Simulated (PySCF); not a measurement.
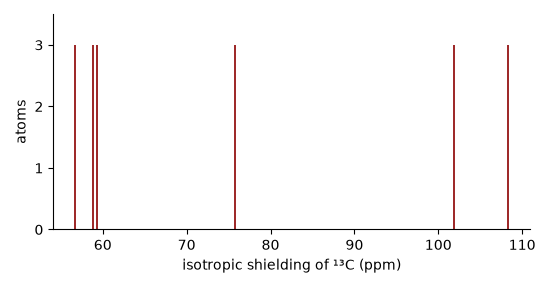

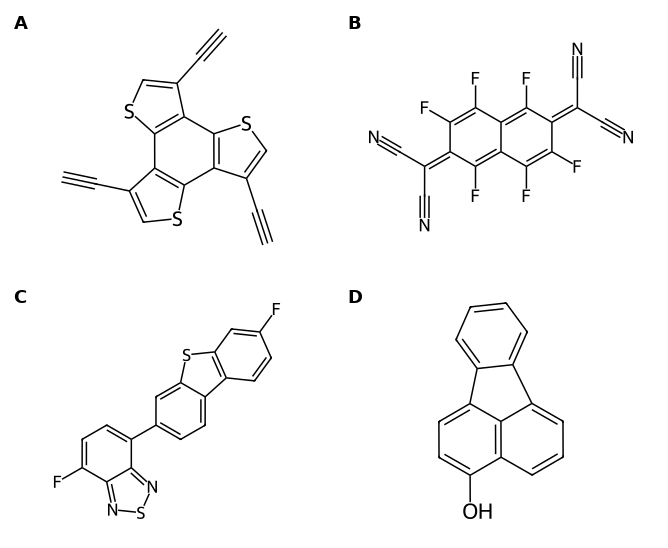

The sticks are computed shieldings of one of the molecules, for one fixed geometry (GFN2-xTB) with near-equal lines merged to their mean. Low shielding means a high chemical shift. Method: GIAO KT3/pcSseg-1 NMR shielding, non-relativistic, gas phase (PySCF 2.14.0).

> Match the spectrum to a structure.

A, `C#Cc1csc2c1c1scc(C#C)c1c1scc(C#C)c21`. Its 18 C atoms give lines at 56.7 (3 atoms), 58.8 (3 atoms), 59.3 (3 atoms), 75.7 (3 atoms), 101.9 (3 atoms), 108.4 (3 atoms) ppm.

Timing: 4 timed runs behind this (KT3/pcSseg-1 NMR shielding) took 67 s to 2 min of wall time each, on one thread of various AMD EPYC, Arm Neoverse and Intel Xeon processors. Shared hosts.
